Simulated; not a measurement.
Nb₃O: single-point calculation

Nb₃O (4 atoms in the cell), computed with DFT PBE, scalar-relativistic, plane waves, PAW, spin-polarised.

The structure was made by swapping elements on the sites of another compound; it need not be a known phase. It belongs to a series of runs on one base structure; here: Cu3Au (L1_2) type (Pm-3m, No. 221). Figures and captions count atoms from 1; the log counts them from 0 in places.

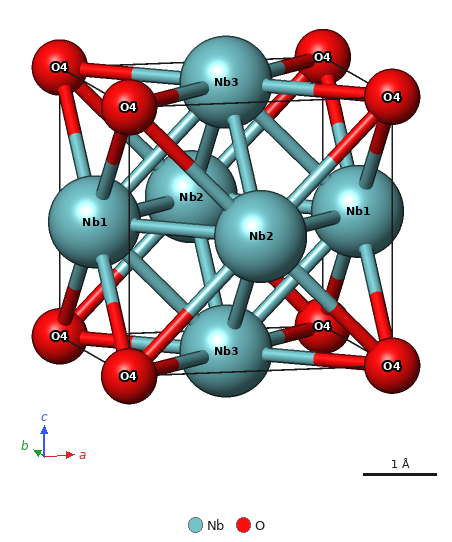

*The input geometry (ball-and-stick view of the cell of the calculation, seen slightly off an axis; atoms are numbered from 1 in the order of the input).*

Near neighbours in the crystal (not all of them lie inside the picture): Nb has 8 Nb at 2.67 Å and 4 O at 2.67 Å; O has 12 Nb at 2.67 Å.

## Key numbers

- outcome: converged
- space group (tolerance 0.01 Å): Pm-3m (221)
- electrons treated: 45
- free energy: −14219.9304 eV
- Fermi energy: 19.986 eV
- gap on the k-point mesh: none (metallic)
- net moment of the cell: 0.00 μB
- integrated absolute moment: 0.00 μB
- pressure: 29.89 GPa
- largest force (length of the vector): under 0.001 eV/Å
- hardware: 1 thread of Intel Xeon @ 2.50GHz (Skylake/Cascade Lake), 192 GiB of memory available, shared host
- wall time: 5.1 s
- peak memory: 0.39 GiB

## Notes

Warnings of the run: spin is on but no starting moments are given; the state was not tested for a lower one. The cell is under a pressure of 30 GPa at this level, so it is not at its equilibrium volume.

## Input file
```yaml
crystal:
  lattice:
    - [3.7770988602, 0.0, 0.0]
    - [0.0, 3.7770988602, 0.0]
    - [0.0, 0.0, 3.7770988602]
  atoms:
    - { symbol: Nb, position: [0.0, 0.5, 0.5] }
    - { symbol: Nb, position: [0.5, 0.0, 0.5] }
    - { symbol: Nb, position: [0.5, 0.5, 0.0] }
    - { symbol: O, position: [0.0, 0.0, 0.0] }
basis:
  ecutwfc: 420
kpoints:
  mp_grid: { grid: [6, 6, 6] }
hamiltonian:
  xc: pbe
scf:
  occupations: { method: gaussian, width: 0.1 }
  lower_state_search: "off"
output:
  forces: true
  stress: true
  eigenvalues: true
  populations: true
magnetization:
  spin_polarized: true
```

Command:
```bash
dft run input.yaml --threads 1 --pin off --max-ram 2560MiB --backend cpu --events-out ev --progress --plain --runs-dir out
```

## What the program printed
```
band count auto-derived: 31 (N_el = 45.0; filled up to band 23; 27 by the electrons, moments and atoms)
Engine: dft, x86_64-unknown-linux-gnu
Pseudopotentials: kind: paw
Pseudopotential: Nb, paw, valence charge 13, recommended cutoff 420 eV (normal), Nb.paw
Pseudopotential: O, paw, valence charge 6, recommended cutoff 420 eV (normal), O.paw
Functional definition: PBE
  parameter kappa = 0.804
  parameter beta = 0.06672455060314922
  exchange = pbe_x(kappa = kappa, mu = beta*pi^2/3)
  correlation = pbe_c(beta = beta)
Crystal: 4 atoms, lattice volume = 53.886 Å³
Basis set: ecut = 420 eV, 1021 PW (Γ), exchange–correlation on 54×54×54 points (8 copies of the dense FFT grid, shifted against one another)
Bands: 31, of which v1, the nominal top of the filled ones, is band 23 counted from 1 (22 counted from 0)
Symmetry: 48 space group operations
Space group: Pm-3m (ITA 221), of the structure as read, at distance tolerance 3.8e-5 Å
k-points: 20 of 216
Non-local potential: Nb, projectors of the file, l = 0: 3, l = 1: 2, l = 2: 2, l = 3: 1
Non-local potential: O, projectors of the file, l = 0: 2, l = 1: 2, l = 2: 1
PAW form: soft (Blöchl's): semilocal exchange-correlation on the pseudo side does not see the compensation charge
PAW one-centre angular grid: Nb, 590 points (default); XC on 64 Gauss nodes
PAW one-centre angular grid: O, 110 points (default); XC on 64 Gauss nodes
Initial density: superposition of atomic densities (chi_scale 0.1, normalization cell, long waves kept (reshape's long-wave potential 0.01 eV rms))
Initial wavefunctions: pseudopotential atomic-orbital guess
Functional: x = pbe(κ = 0.804, μ = 0.2195149727645171), c = pbe(β = 0.06672455060314922)
SCF iter   1: F=—  HF=-14227.032597 eV  |F-HF|=—  |Δ(HF+E_count)|=         —  Δρ=1.23e-1 (↑1.23e-1 ↓1.23e-1)  dr2=4.66e1  dr2_m=0.00e0  M=0.000 μB ∫|m|=0.000 μB  β_m=0.30  ethr=3.10e-3  ⟨swp⟩=5.5  Hψ=2699  notcnv=0
preconditioner: auto → Kerker (q_TF=auto, 2.648 Å⁻¹)  [metal: Δε(μ)=0.081 eV  Ē_g=6.752 eV  σ=0.100 eV  W_gap=0.42  n_scr=18 (ndim 8)  ℏωp=23.2 eV  f_vac=0.000  D(μ)=2.72/eV (n_scr^D=26)]
spin=Collinear: Kerker preconditioning applied to the charge; magnetization (m = ρ↑ − ρ↓) channel mixes plain (no charge-response kernel on spin).
SCF iter   2: F=—  HF=-14220.876487 eV  |F-HF|=—  |Δ(HF+E_count)|=    6.16e0  Δρ=3.28e-2 (↑3.28e-2 ↓3.28e-2)  dr2=4.41e0  dr2_m=0.00e0  M=0.000 μB ∫|m|=0.000 μB  β_m=0.34  ethr=3.10e-3  ⟨swp⟩=4.0  Hψ=1285  notcnv=0  defer=46
SCF iter   3: F=—  HF=-14220.310451 eV  |F-HF|=—  |Δ(HF+E_count)|=   5.66e-1  Δρ=2.12e-2 (↑2.12e-2 ↓2.12e-2)  dr2=1.35e0  dr2_m=0.00e0  M=0.000 μB ∫|m|=0.000 μB  β_m=0.67  ethr=3.10e-3  ⟨swp⟩=2.2  Hψ=884  notcnv=0  defer=56
SCF iter   4: F=—  HF=-14216.384491 eV  |F-HF|=—  |Δ(HF+E_count)|=    3.93e0  Δρ=5.29e-2 (↑5.29e-2 ↓5.26e-2)  dr2=2.40e-1  dr2_m=1.34e0  M=4.431 μB ∫|m|=4.431 μB  ethr=3.00e-3  ⟨swp⟩=2.0  Hψ=932  notcnv=0  defer=56
Mixer restart at iter 4: flushing history
SCF iter   5: F=—  HF=-14219.276546 eV  |F-HF|=—  |Δ(HF+E_count)|=         —  Δρ=3.81e-2 (↑3.81e-2 ↓3.68e-2)  dr2=2.34e-1  dr2_m=6.55e-1  M=1.381 μB ∫|m|=1.383 μB  β_m=0.67  ethr=5.34e-4  ⟨swp⟩=4.0  Hψ=2799  notcnv=0  defer=91
SCF iter   6: F=—  HF=-14219.728357 eV  |F-HF|=—  |Δ(HF+E_count)|=   4.52e-1  Δρ=2.16e-2 (↑1.78e-2 ↓2.16e-2)  dr2=8.13e-2  dr2_m=1.71e-1  M=0.820 μB ∫|m|=0.824 μB  β_m=0.83  ethr=5.19e-4  ⟨swp⟩=2.0  Hψ=2020  notcnv=0  defer=83
SCF iter   7: F=—  HF=-14219.911499 eV  |F-HF|=—  |Δ(HF+E_count)|=   1.83e-1  Δρ=1.38e-2 (↑1.38e-2 ↓9.66e-3)  dr2=1.47e-1  dr2_m=3.30e-2  M=0.305 μB ∫|m|=0.310 μB  β_m=0.84  ethr=1.81e-4  ⟨swp⟩=2.1  Hψ=1958  notcnv=0  defer=102
SCF iter   8: F=—  HF=-14219.931035 eV  |F-HF|=—  |Δ(HF+E_count)|=   1.95e-2  Δρ=2.17e-3 (↑2.17e-3 ↓2.06e-3)  dr2=9.03e-3  dr2_m=7.93e-4  M=0.049 μB ∫|m|=0.053 μB  β_m=0.92  ethr=1.81e-4  ⟨swp⟩=2.0  Hψ=1957  notcnv=0  defer=92
Mixer restart at iter 8: flushing history
SCF iter   9: F=—  HF=-14219.930441 eV  |F-HF|=—  |Δ(HF+E_count)|=         —  Δρ=3.22e-4 (↑3.22e-4 ↓3.22e-4)  dr2=1.69e-4  dr2_m=0.00e0  M=0.000 μB ∫|m|=0.000 μB  β_m=0.92  ethr=2.01e-5  ⟨swp⟩=5.5  Hψ=1572  notcnv=0  defer=43
SCF iter  10: F=—  HF=-14219.930418 eV  |F-HF|=—  |Δ(HF+E_count)|=   2.26e-5  Δρ=1.49e-4 (↑1.49e-4 ↓1.49e-4)  dr2=7.85e-5  dr2_m=0.00e0  M=0.000 μB ∫|m|=0.000 μB  β_m=0.96  ethr=3.76e-7  ⟨swp⟩=2.1  Hψ=937  notcnv=0  defer=44
SCF iter  11: F=—  HF=-14219.930419 eV  |F-HF|=—  |Δ(HF+E_count)|=   7.95e-7  Δρ=1.97e-4 (↑1.97e-4 ↓1.97e-4)  dr2=6.55e-5  dr2_m=0.00e0  M=0.000 μB ∫|m|=0.000 μB  β_m=0.78  ethr=1.74e-7  ⟨swp⟩=2.0  Hψ=763  notcnv=0  defer=44
SCF iter  12: F=—  HF=-14219.930406 eV  |F-HF|=—  |Δ(HF+E_count)|=   1.27e-5  Δρ=1.44e-5 (↑1.44e-5 ↓1.44e-5)  dr2=7.71e-7  dr2_m=0.00e0  M=0.000 μB ∫|m|=0.000 μB  β_m=0.86  ethr=1.45e-7  ⟨swp⟩=2.0  Hψ=724  notcnv=0  defer=44
SCF iter  13: F=-14219.930406 eV  HF=-14219.930406 eV  |F-HF|=1.49e-9  |Δ(HF+E_count)|=   1.44e-7  Δρ=2.52e-6 (↑2.52e-6 ↓2.52e-6)  dr2=9.81e-9  dr2_m=0.00e0  M=0.000 μB ∫|m|=0.000 μB  ethr=2.22e-10  ⟨swp⟩=6.3  Hψ=2573  notcnv=0
SCF 1 converged in 13 iterations: F = -14219.930406 eV  dr2 = 9.81e-9
  greatest PAW one-centre occupation: 0.998 electrons in one spin orbital (limit 2), on the Nb atom at site 0 (counted from 0), in its partial waves of l = 0
```

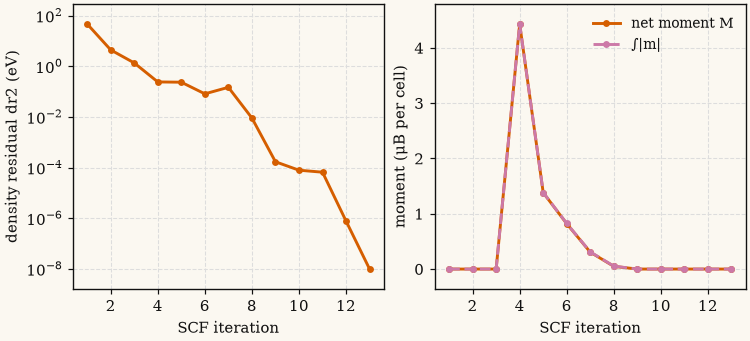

*Convergence of the self-consistent field: density residual dr2 and magnetic moment against the SCF iteration.*

The residual falls almost steadily, with no more than small rises. The net moment starts and ends at 0.0 μB per cell, with excursions between 0.0 and 4.4 on the way, and ∫|m| falls to zero.

```
SCF converged after 13 iterations
Magnetization: 0.0000 μB (22.5000 up, 22.5000 down)
Absolute magnetization: 0.0000 μB (∫|ρ↑−ρ↓|)
Spin contamination: 0.0000 ħ² per cell (⟨S²⟩ above its minimum at these occupations)
Per-site moments (μB) at R_I (Å): [(0.0, 1.1017100396195023), (0.0, 1.1017100396195023), (0.0, 1.1017100396195023), (0.0, 1.1017100396195023)]
Free energy (F): -14219.930406 eV
Harris-Foulkes:  -14219.930406 eV  (|F-HF|=1.49e-9)
Internal energy: -14219.916625 eV  (E = F + TS)
E sigma→0 (E₀):  -14219.923516 eV
Entropy (-TS):   -0.013781 eV (-3.445 meV/atom)
Fermi energy:    19.986244 eV
--- Per-component energies (eV) ---
  E_band       = -80.490413
  E_kinetic    = 1379.791518
  E_local      = -2119.578753  (includes V_loc(G=0)·N_el)
  E_nonlocal   = 415.522740
  E_hartree    = 673.160783
  E_xc         = -606.436270
  E_vxc        = -741.318684  (∫ρ·V_xc dr)
  E_paw        = -9380.023362  (= ΣΔE_a)
  E_vpaw       = -361.231382  (= ΣTr[D̂ρ^β])
  E_aug_tail   = 0.002251  (compensation charges beyond the density's cutoff)
  E_ewald      = -4582.355530
  E_smearing   = -0.013781  (= −TS)
  E_closure    = -0.000000  (closes the sum)
  Σ components = -14219.930406   (vs F -14219.930406, Δ=0.00e0)
--- Forces (eV/Å), atoms counted from 1 ---
  atom   1  Nb     0.00000000    -0.00000000    -0.00000000
  atom   2  Nb     0.00000000    -0.00000000    -0.00000000
  atom   3  Nb     0.00000000     0.00000000    -0.00000000
  atom   4  O      0.00000000    -0.00000000    -0.00000000
  max |Σ_I F_I| component: 6.18e-29 eV/Å
--- Stress (GPa, compression-positive) ---
       29.885700      -0.000000       0.000000
        0.000000      29.885700       0.000000
        0.000000       0.000000      29.885700
  P = ⅓ Tr σ = 29.8857 GPa (298.857 kbar)
--- Band table (eV; the first three rows and the last of 40) ---
  k-point 0 ↑: bands = ["-34.9629", "-34.2805", "-34.2805", "-11.8377", "-11.8377", "-11.8377", "-10.5109", "-10.5109", "-10.5109", "-9.8001", "-9.8001", "-9.8001", "0.6199", "13.5339", "15.3249", "15.3249", "15.3249", "16.1040", "16.1040", "16.1040", "16.3690", "16.3690", "17.2991", "22.2116", "22.2116", "22.2116", "24.7949", "24.7949", "26.6355", "27.5321", "27.5321"]
  k-point 1 ↑: bands = ["-34.9238", "-34.3220", "-34.2796", "-11.7653", "-11.7653", "-11.7278", "-10.5441", "-10.5441", "-10.5291", "-9.9682", "-9.8577", "-9.8577", "0.6879", "13.9612", "14.3572", "14.9554", "14.9554", "16.2339", "16.7904", "16.7904", "16.8115", "16.9865", "18.2389", "21.8222", "22.4447", "22.4447", "24.0118", "24.8123", "25.3233", "25.3233", "25.8991"]
  k-point 2 ↑: bands = ["-34.8223", "-34.4283", "-34.2779", "-11.5877", "-11.5877", "-11.4135", "-10.6518", "-10.6518", "-10.5654", "-10.3964", "-9.9643", "-9.9643", "0.8247", "13.3465", "14.5653", "14.5653", "15.0262", "16.5367", "17.9675", "18.0938", "18.1981", "18.1981", "19.5506", "21.0582", "22.3174", "22.3174", "22.3848", "23.3260", "23.3260", "23.9807", "24.9802"]
  k-point 19 ↓: bands = ["-34.5024", "-34.5024", "-34.5024", "-12.5957", "-11.6691", "-11.6691", "-11.6691", "-9.8608", "-9.8608", "-9.8234", "-9.8234", "-9.8234", "0.7106", "14.8988", "14.8988", "14.8988", "16.0901", "16.0901", "16.0901", "17.8037", "19.4266", "19.4266", "19.4266", "21.8108", "21.8108", "21.8108", "23.2556", "23.4431", "23.4431", "26.6266", "26.6266"]
--- Löwdin populations: 4 sites ---
  site symbol       q [e]    m [muB]
     0     Nb     12.7526     0.0000
     1     Nb     12.7526     0.0000
     2     Nb     12.7526     0.0000
     3      O      6.6106     0.0000
  spilling = 0.002923 (of n_electrons = 45.000000)
```

## File populations.tsv
```
# site	symbol	l	j	q_up	q_dn
# orbitals = lowdin
# n_electrons = 45.000000
# spilling = 0.002923
0	Nb	0_4S	-	0.940100	0.940100
0	Nb	0_5S	-	0.283259	0.283259
0	Nb	1_4P	-	2.971340	2.971340
0	Nb	2_4D	-	2.181600	2.181600
1	Nb	0_4S	-	0.940100	0.940100
1	Nb	0_5S	-	0.283259	0.283259
1	Nb	1_4P	-	2.971340	2.971340
1	Nb	2_4D	-	2.181600	2.181600
2	Nb	0_4S	-	0.940100	0.940100
2	Nb	0_5S	-	0.283259	0.283259
2	Nb	1_4P	-	2.971340	2.971340
2	Nb	2_4D	-	2.181600	2.181600
3	O	0_2S	-	0.970408	0.970408
3	O	1_2P	-	2.334916	2.334916
```
